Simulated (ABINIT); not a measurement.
# Run report: AlO, optical-spectrum calculation (part 1 of 2)

The run: optical-spectrum calculation of AlO (Pm-3m, 2 atoms in the cell). Method and program: Kohn-Sham DFT of a periodic cell, PBE, PseudoDojo NC SR PBE v0.5 standard, no spin polarisation (ABINIT 10.8.3).

The structure was built on a prototype by a generator; it need not be a known phase.

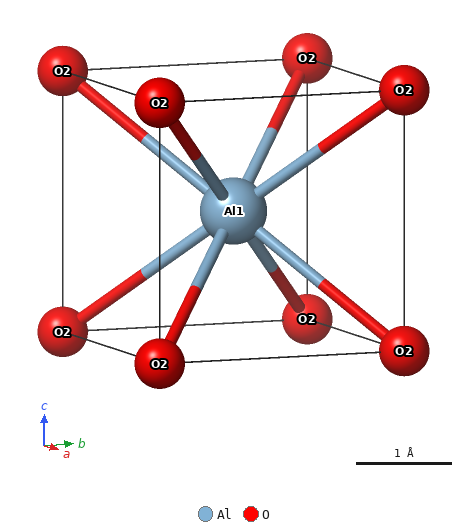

*The structure (ball-and-stick view of the cell of the calculation, seen slightly off an axis; atoms are numbered from 1 in the order of the input). An atom can appear more than once, as a periodic image.*

The input
```
# Datasets
ndtset 3

# Pseudopotentials
pp_dirpath "./"
pseudos "Al.upf, O.upf"

# Structure
acell 3*1.0 Angstrom
rprim
     2.7691900000     0.0000000000     0.0000000000
     0.0000000000     2.7691900000     0.0000000000
     0.0000000000     0.0000000000     2.7691900000
ntypat 2
znucl 13 8
natom 2
typat 1 2
xred
            1/2            1/2            1/2
            0.0            0.0            0.0

# Plane-wave basis
ecut 979.609905 eV

# k points
ngkpt 12 12 12
nshiftk 1
shiftk 0.5 0.5 0.5
istwfk *1

# Exchange and correlation
ixc 11

# Bands and occupations
occopt 3
tsmear 0.05 eV

# SCF cycle
nstep 80

# Output
iomode 3
prteig 0
prtebands 0

# Dataset 1: ground state
nband1 9
tolvrs1 1.0e-12
prtden1 1
prtwf1 0
kptopt1 1

# Dataset 2: empty bands at fixed density
iscf2 -3
getden2 1
nband2 14
nbdbuf2 4
tolwfr2 1.0e-12
nstep2 120
prtden2 0
kptopt2 1

# Dataset 3: wave functions and velocity matrix elements in the full zone
optdriver3 8
wfk_task3 "wfk_optics_fullbz"
getwfk3 2
nband3 10
kptopt3 1
prtevk3 1
inclvkb3 2
```

File optic.abi
```
&FILES
 ddkfile_1 = 'runo_DS3_1_EVK.nc',
 ddkfile_2 = 'runo_DS3_2_EVK.nc',
 ddkfile_3 = 'runo_DS3_3_EVK.nc',
 wfkfile = 'runo_DS3_WFK.nc'
/
&PARAMETERS
 broadening = 0.007350,
 domega = 0.002,
 maxomega = 0.8,
 scissor = 0.000000,
 tolerance = 0.002
/
&COMPUTATIONS
 num_lin_comp = 1,
 lin_comp = 11,
 num_nonlin_comp = 0
/
```

Hardware: 1 thread of Arm Neoverse V1, 112 GiB of memory available, shared host.

Launched with:
```bash
abinit run.abi > log 2>&1
optic optic.abi > optic.log 2>&1
```

Log
```
.Version 10.8.3 of ABINIT
 DATASET    1 : space group Pm -3 m (#221); Bravais cP (primitive cubic)
================================================================================
 Values of the parameters that define the memory need for DATASET  1.
     intxc =       0    ionmov =       0      iscf =       7    lmnmax =       6
     lnmax =       6     mgfft =      30  mpssoang =       3    mqgrid =    3001
     natom =       2  nloc_mem =       1    nspden =       1   nspinor =       1
    nsppol =       1      nsym =      48    n1xccc =    2501    ntypat =       2
    occopt =       3   xclevel =       2
       mpw =        1487          nfft =       27000          nkpt =          56
================================================================================
================================================================================

 DATASET    2 : space group Pm -3 m (#221); Bravais cP (primitive cubic)
================================================================================
 Values of the parameters that define the memory need for DATASET  2.
     intxc =       0    ionmov =       0      iscf =      -3    lmnmax =       6
     lnmax =       6     mgfft =      30  mpssoang =       3    mqgrid =    3001
     natom =       2  nloc_mem =       1    nspden =       1   nspinor =       1
    nsppol =       1      nsym =      48    n1xccc =    2501    ntypat =       2
    occopt =       3   xclevel =       2
       mpw =        1487          nfft =       27000          nkpt =          56
================================================================================
================================================================================

 DATASET    3 : space group Pm -3 m (#221); Bravais cP (primitive cubic)
================================================================================
 Values of the parameters that define the memory need for DATASET  3.
     intxc =       0    ionmov =       0      iscf =       7    lmnmax =       6
     lnmax =       6     mgfft =      30  mpssoang =       3    mqgrid =    3001
     natom =       2  nloc_mem =       1    nspden =       1   nspinor =       1
    nsppol =       1      nsym =      48    n1xccc =    2501    ntypat =       2
    occopt =       3   xclevel =       2
       mpw =        1487          nfft =       27000          nkpt =          56
================================================================================
================================================================================

--------------------------------------------------------------------------------
------------- Echo of variables that govern the present computation ------------
--------------------------------------------------------------------------------
 -outvars: echo values of preprocessed input variables --------
            acell      1.8897261259E+00  1.8897261259E+00  1.8897261259E+00 Bohr
              amu      2.69815390E+01  1.59994000E+01
             ecut      3.60000000E+01 Hartree
           getden1          0
           getden2          1
           getden3          0
           getwfk1          0
           getwfk2          0
           getwfk3          2
             iscf1          7
             iscf2         -3
             iscf3          7
              ixc          11
           jdtset        1    2    3
                       outvar_i_n : Printing only first  50 k-points.
         kptrlatt       12    0    0      0   12    0      0    0   12
          kptrlen      6.27961283E+01
            natom           2
            nband1          9
            nband2         14
            nband3         10
           nbdbuf1          0
           nbdbuf2          4
           nbdbuf3          0
           ndtset           3
            ngfft          30      30      30
             nkpt          56
            nstep1         80
            nstep2        120
            nstep3         80
             nsym          48
           ntypat           2
                       prtocc : prtvol=0, do not print more k-points.
                       prtocc : prtvol=0, do not print more k-points.
                       prtocc : prtvol=0, do not print more k-points.
           occopt           3
        optdriver1          0
        optdriver2          0
        optdriver3          8
           prtden1          1
           prtden2          0
           prtden3          1
        prtebands           0
           prteig           0
           prtevk1          0
           prtevk2          0
           prtevk3          1
            prtwf1          0
            prtwf2          1
            prtwf3          1
            rprim      2.7691900000E+00  0.0000000000E+00  0.0000000000E+00
                       0.0000000000E+00  2.7691900000E+00  0.0000000000E+00
                       0.0000000000E+00  0.0000000000E+00  2.7691900000E+00
           shiftk      5.00000000E-01  5.00000000E-01  5.00000000E-01
          spgroup         221
           tolvrs1     1.00000000E-12
           tolvrs2     0.00000000E+00
           tolvrs3     0.00000000E+00
           tolwfr1     0.00000000E+00
           tolwfr2     1.00000000E-12
           tolwfr3     0.00000000E+00
           tsmear      1.83746611E-03 Hartree
            typat      1  2
         wfk_task1          0
         wfk_task2          0
         wfk_task3          7
                       outvars : Printing only first  50 k-points.
           xangst      1.3845950000E+00  1.3845950000E+00  1.3845950000E+00
                       0.0000000000E+00  0.0000000000E+00  0.0000000000E+00
            xcart      2.6165053453E+00  2.6165053453E+00  2.6165053453E+00
                       0.0000000000E+00  0.0000000000E+00  0.0000000000E+00
             xred      5.0000000000E-01  5.0000000000E-01  5.0000000000E-01
                       0.0000000000E+00  0.0000000000E+00  0.0000000000E+00
            znucl       13.00000    8.00000

================================================================================

 chkinp: Checking input parameters for consistency, jdtset=   1.

 chkinp: Checking input parameters for consistency, jdtset=   2.

 chkinp: Checking input parameters for consistency, jdtset=   3.

================================================================================
== DATASET  1 ==================================================================

--- !DatasetInfo
iteration_state: {dtset: 1, }
dimensions: {natom: 2, nkpt: 56, mband: 9, nsppol: 1, nspinor: 1, nspden: 1, mpw: 1487, }
cutoff_energies: {ecut:  36.0, pawecutdg:  -1.0, }
electrons: {nelect:   9.00000000E+00, charge:   0.00000000E+00, occopt:   3.00000000E+00, tsmear:   1.83746611E-03, }
meta: {optdriver: 0, ionmov: 0, optcell: 0, iscf: 7, paral_kgb: 0, }
...

 Exchange-correlation functional for the present dataset will be:
  GGA: Perdew-Burke-Ernzerhof functional - ixc=11
  J.P.Perdew, K.Burke, M.Ernzerhof, PRL 77, 3865 (1996)

 Real(R)+Recip(G) space primitive vectors, cartesian coordinates (Bohr,Bohr^-1):
 R(1)=  5.2330107  0.0000000  0.0000000  G(1)=  0.1910946  0.0000000  0.0000000
 R(2)=  0.0000000  5.2330107  0.0000000  G(2)=  0.0000000  0.1910946  0.0000000
 R(3)=  0.0000000  0.0000000  5.2330107  G(3)=  0.0000000  0.0000000  0.1910946
 Unit cell volume ucvol=  1.4330286E+02 bohr^3
 Angles (23,13,12)=  9.00000000E+01  9.00000000E+01  9.00000000E+01 degrees

 getcut: wavevector=  0.0000  0.0000  0.0000  ngfft=  30  30  30
         ecut(hartree)=     36.000   => boxcut(ratio)=   2.12253

--- Pseudopotential description ------------------------------------------------
- pspini: atom type   1  psp file is ./Al.upf
  13.00000   3.00000  171031                  znucl, zion, pspdat
12 -101130 2 -1 1876                          pspcod,pspxc,lmax,lloc,mmax
     nproj     2     2     2

- pspini: atom type   2  psp file is ./O.upf
   8.00000   6.00000  171031                  znucl, zion, pspdat
12 -101130 2 -1 936                           pspcod,pspxc,lmax,lloc,mmax
     nproj     2     2     1

   9.24917471E+01                                ecore*ucvol(ha*bohr**3)
--------------------------------------------------------------------------------

================================================================================

--- !BeginCycle
iteration_state: {dtset: 1, }
solver: {iscf: 7, nstep: 80, nline: 4, wfoptalg: 0, }
tolerances: {tolvrs: 1.00E-12, }
...

     iter   Etot(hartree)      deltaE(h)  residm     vres2
 ETOT  1  -18.710856096397    -1.871E+01 1.104E-01 3.168E+02
 ETOT  2  -18.580254956876     1.306E-01 2.402E-01 6.405E+02
 ETOT  3  -18.820914088189    -2.407E-01 8.423E-03 6.265E+00
 ETOT  4  -18.822831659433    -1.918E-03 2.083E-03 4.165E-02
 ETOT  5  -18.822846670060    -1.501E-05 5.923E-04 2.657E-04
 ETOT  6  -18.822846739579    -6.952E-08 5.677E-04 2.383E-06
 ETOT  7  -18.822846739975    -3.959E-10 1.953E-04 5.229E-08
 ETOT  8  -18.822846739998    -2.287E-11 1.808E-04 2.831E-09
 ETOT  9  -18.822846739999    -1.588E-12 1.617E-04 6.363E-11
 ETOT 10  -18.822846739998     6.324E-13 1.348E-04 1.501E-14

 At SCF step   10       vres2   =  1.50E-14 < tolvrs=  1.00E-12 =>converged.

 Cartesian components of stress tensor (hartree/bohr^3)
  sigma(1 1)=  4.49999463E-05  sigma(3 2)=  0.00000000E+00
  sigma(2 2)=  4.49999463E-05  sigma(3 1)=  0.00000000E+00
  sigma(3 3)=  4.49999463E-05  sigma(2 1)=  0.00000000E+00
```

Cost: the ABINIT run behind this (2 atoms in its input) needed 72 s of wall time on one thread of Arm Neoverse V1. The machine was shared with other jobs, which can slow a run.
